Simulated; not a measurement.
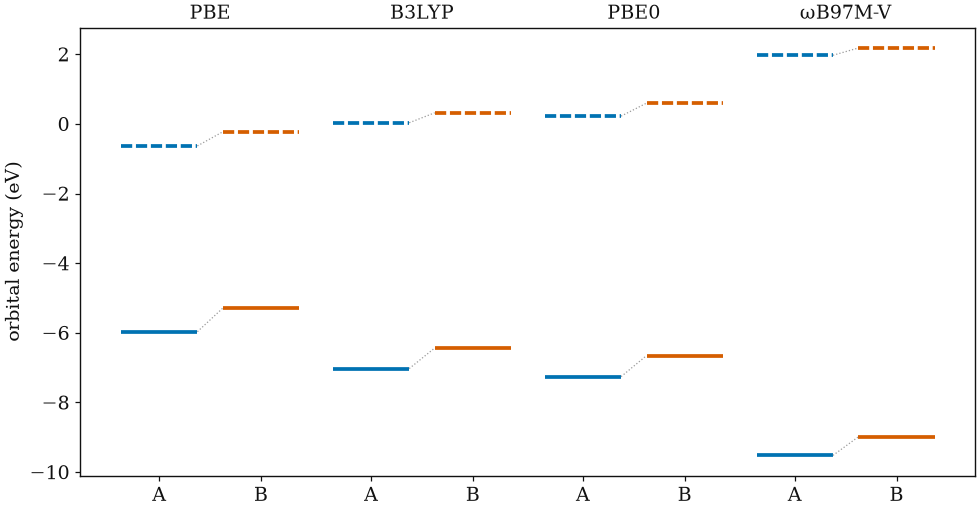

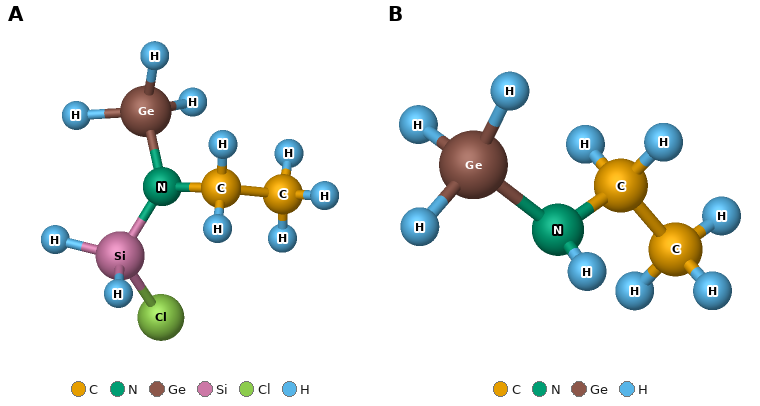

One change: A, C₂H₁₀ClGeNSi (SMILES CC[N]([GeH3])[SiH2]Cl), becomes B, C₂H₉GeN (SMILES CC[NH][GeH3]). SiH₂Cl (bound through Si) on N is replaced by H. HOMO (solid) and LUMO (dashed) computed in def2-TZVPP at PBE0-D4/def2-TZVP geometries, both minima by their frequencies, gas phase. Empty levels above zero depend strongly on the basis.

Question: What does the change do to HOMO and LUMO?

Answer: PBE: the HOMO rises by 0.68 eV, the LUMO rises by 0.41 eV, and the separation goes from 5.34 to 5.06 eV. B3LYP: the HOMO rises by 0.59 eV, the LUMO rises by 0.29 eV, and the separation goes from 7.06 to 6.76 eV. PBE0: the HOMO rises by 0.60 eV, the LUMO rises by 0.37 eV, and the separation goes from 7.48 to 7.25 eV. ωB97M-V: the HOMO rises by 0.53 eV, the LUMO rises by 0.21 eV, and the separation goes from 11.49 to 11.17 eV.

Question: Do the functionals agree on the effect?

Answer: They agree on the direction for both levels; the HOMO shift lies between 0.53 and 0.68 eV and the LUMO shift between 0.21 and 0.41 eV, while the separations themselves differ by up to 6.2 eV between functionals.

Known limits of this run: one conformer of each flexible molecule.
